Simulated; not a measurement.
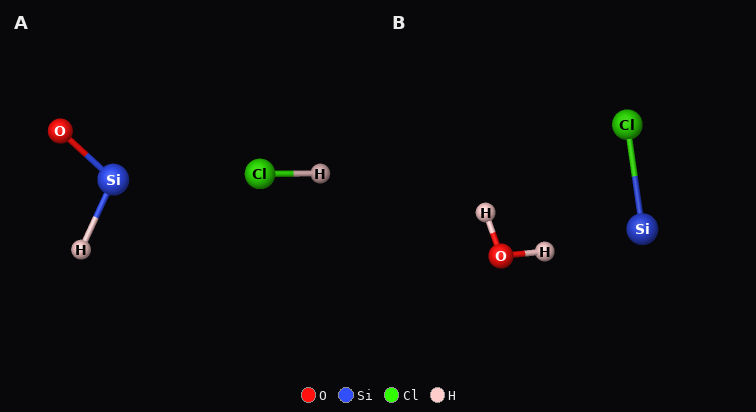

2 stationary structures of one formula. State: charge −1, singlet. Geometries: PBE-D4/def2-SVPD. Electronic energies: PBE-D4/def2-SVPD, without zero-point energy. No frequency run is at hand to confirm each as a minimum.

### Which is lowest in energy, and by how much?

A is lowest (Cs); B lies 9.5 kcal/mol above it (Cs).

Of two timed runs behind this (inputs of 5 atoms), the shorter took 32 s of wall time and the longer 66 s, on 2 threads of Arm Neoverse V2. The hosts were shared, and the program was a development build.
